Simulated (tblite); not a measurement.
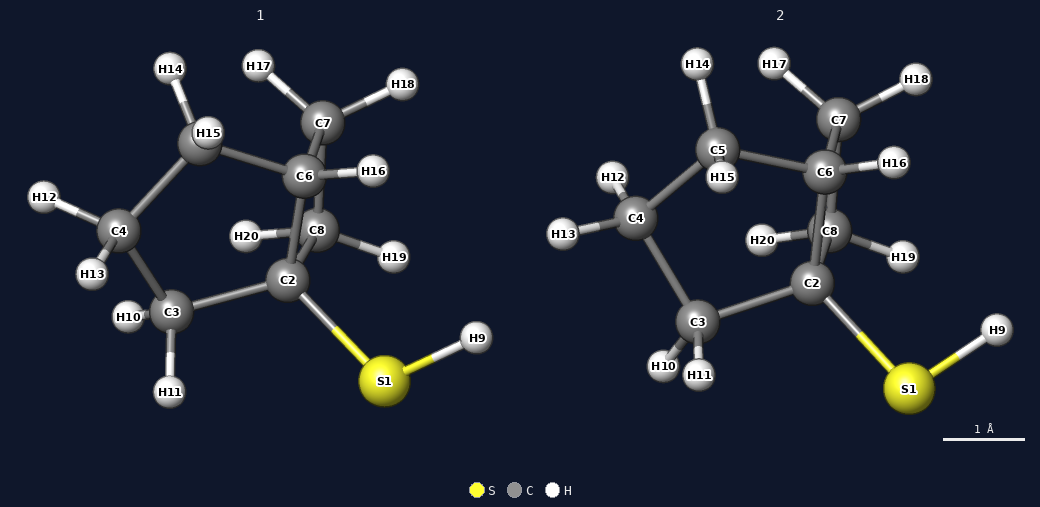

Two geometries of C7H12S, drawn at one scale. One is the start of a relaxation, the other its converged end. The picture is a ball-and-stick view, seen at a tilt.

Computed with GFN2-xTB geometry optimisation, gas phase (tblite). 

**Which of the two is the end point?**

Structure 2 is the relaxed one. The largest moves after the best rigid fit, 1.04 Å, are those of H12 and H13. By element the largest moves are H 1.04 Å, C 0.37 Å, S 0.11 Å. Among the contacts that change: S1–H9 1.396 → 1.332 Å, C2–C6 1.499 → 1.547 Å, C4–H13 1.129 → 1.088 Å, C6–C7 1.507 → 1.540 Å. Among the angles between lasting bonds that change: C2–S1–H9 113.9° → 95.7°, S1–C2–C6 110.4° → 117.5°, H19–C8–H20 115.2° → 108.6°. Groups turn about C4–C5 by about 50°, C3–C4 by about 45°, S1–C2 by about 30°. Over 123 geometry steps the energy falls by 20.2 kcal/mol. The run took 1.5 s on 1 thread of Arm Neoverse N1, on a shared host.
